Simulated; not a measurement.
CH$_{4}$O$_{2}$Si: phonon calculation

System: CH$_{4}$O$_{2}$Si.
Method: RKS B3LYP/def2-SVP.

It belongs to a series of runs on one base structure; here: vibrations at the highest image of the band. Figures and captions count atoms from 1; the log counts them from 0 in places.

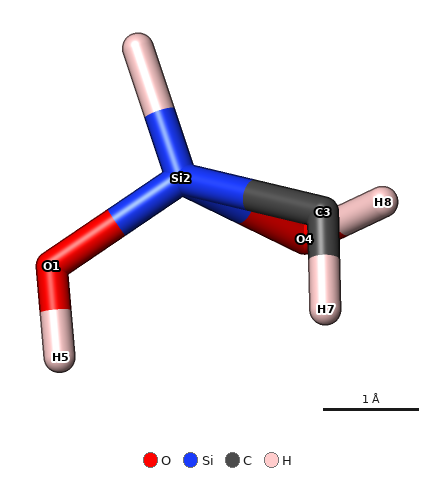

**Figure 1.** The input geometry (stick view, seen at a tilt; atoms are numbered from 1 in the order of the input).

Summary:

```json
{"quantity": "outcome", "value": "converged"}
{"quantity": "total energy", "value": "−13065.3181 eV"}
{"quantity": "mean-field energy", "value": "−13065.3181 eV"}
{"quantity": "largest force (length of the vector)", "value": "0.015 eV/Å"}
{"quantity": "hardware", "value": "1 thread of Arm Neoverse V1, 24 GiB of memory available, shared host"}
{"quantity": "wall time", "value": "85 s"}
{"quantity": "peak memory", "value": "0.15 GiB"}
```

The input:
```yaml
crystal:
  periodic: [false, false, false]
  atoms:
    - { symbol: O, position_ang: [-1.258308, 1.170383, -0.650671] }
    - { symbol: Si, position_ang: [0.007531, 0.616604, 0.25244] }
    - { symbol: C, position_ang: [0.246429, -1.114304, 0.809305] }
    - { symbol: O, position_ang: [1.186218, -0.225543, -0.661145] }
    - { symbol: H, position_ang: [-1.675998, 0.567834, -1.278295] }
    - { symbol: H, position_ang: [0.446558, 1.778662, 1.042175] }
    - { symbol: H, position_ang: [-0.416852, -1.843818, 0.305933] }
    - { symbol: H, position_ang: [1.464421, -0.949819, 0.180267] }
basis:
  gaussian: { orbitals: def2-SVP }
hamiltonian:
  xc: b3lyp
phonons: {}
```

Launch command:
```bash
dft run input.yaml --threads 1 --pin off --max-ram 2048MiB --backend cpu --events-out ev --progress --plain --runs-dir out
```

Output:
```
Engine: dft, aarch64-unknown-linux-gnu
Functional definition: B3LYP
  parameter a0 = 0.2
  parameter ax = 0.72
  parameter ac = 0.81
  exchange = (1 - a0 - ax)*slater_x + ax*b88_x + a0*exact_x
  correlation = (1 - ac)*vwn_rpa_c + ac*lyp_c
835 factors; integrals over basis functions are off by at most 3.2e-4 eV
mean field evaluation 1: about -13058.0206 eV, gradient 6.3e1 eV
mean field evaluation 2: about -13044.8876 eV, gradient 1.0e2 eV
mean field evaluation 4: about -13065.2108 eV, gradient 7.2e0 eV
mean field evaluation 8: about -13065.3173 eV, gradient 4.5e-1 eV
mean field evaluation 16: about -13065.3179 eV, gradient 8.7e-5 eV
mean field -13065.31786781 eV, -480.1415756515 hartree, gradient 8.7e-5 eV, S^2 0.000000; 0 other end points of the search recorded, 0 dependent functions left out
the calculation of the forces begins
reference -13065.31807386 eV, -480.1415832237 hartree; 20, 20 occupied and 60, 60 virtual orbitals, 835 factors
these checks for a lower state are left out or cut short: stability, starts, cluster_reference, orbital_swaps, neighbouring_geometries, increment
835 factors; integrals over basis functions are off by at most 3.2e-4 eV
mean field -13065.31775752 eV, -480.1415715983 hartree, gradient 1.6e-6 eV, S^2 0.000000; 0 other end points of the search recorded, 0 dependent functions left out
[... from here on the field's lines of each further geometry are left out, up to the last ...]
the calculation of the forces begins
reference -13065.31808827 eV, -480.1415837532 hartree; 20, 20 occupied and 60, 60 virtual orbitals, 835 factors
these checks for a lower state are left out or cut short: stability, starts, cluster_reference, orbital_swaps, neighbouring_geometries, increment
835 factors; integrals over basis functions are off by at most 3.2e-4 eV
mean field -13065.31786383 eV, -480.1415755054 hartree, gradient 1.6e-6 eV, S^2 0.000000; 0 other end points of the search recorded, 0 dependent functions left out
the calculation of the forces begins
reference -13065.31806990 eV, -480.1415830781 hartree; 20, 20 occupied and 60, 60 virtual orbitals, 835 factors
WARN: phonons: modes at or below zero, which the zero-point energy, F, S and C_V leave out: 1, the lowest at -1347.18 cm⁻¹. A minimum has none, and a first-order saddle one
Total energy: -13065.31807386 eV, -480.1415832237 hartree
Atom 0 at    -1.258308     1.170383    -0.650671 Å, force    -0.006418     0.013771     0.002226 eV/Å
Atom 1 at     0.007531     0.616604     0.252440 Å, force    -0.000391    -0.012282     0.003789 eV/Å
Atom 2 at     0.246429    -1.114304     0.809305 Å, force     0.008142     0.006593    -0.001783 eV/Å
Atom 3 at     1.186218    -0.225543    -0.661145 Å, force     0.004150    -0.000608    -0.005148 eV/Å
Atom 4 at    -1.675998     0.567834    -1.278295 Å, force     0.002539    -0.008512    -0.003806 eV/Å
Atom 5 at     0.446558     1.778662     1.042175 Å, force     0.000645     0.000927     0.001415 eV/Å
Atom 6 at    -0.416852    -1.843818     0.305933 Å, force    -0.004914     0.000462    -0.000337 eV/Å
Atom 7 at     1.464421    -0.949819     0.180267 Å, force    -0.003753    -0.000353     0.003644 eV/Å
Dipole moment:    -0.356938    -0.052359    -0.094664 e Å
Vibrations: -1347.18 213.75 289.01 349.92 478.97 651.90 730.00 743.91 774.16 834.33 907.55 958.31 978.59 1062.88 2158.74 2326.90 3070.74 3869.27 cm⁻¹, zero-point energy 1.264572 eV
```

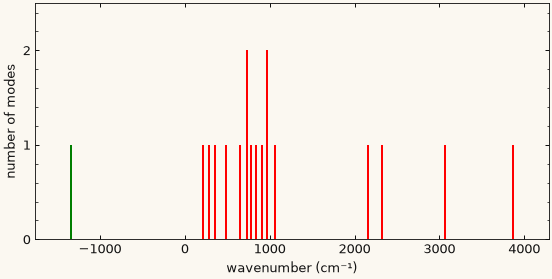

**Figure 2.** Harmonic vibrational wavenumbers from the force constants; neighbouring modes closer than 24 cm⁻¹ are counted in one stick, and imaginary ones are drawn at negative wavenumbers. 18 modes from 1347i to 3869 cm⁻¹, 1 imaginary beyond 8i (1347i cm⁻¹): a first-order saddle point, if the geometry is stationary.
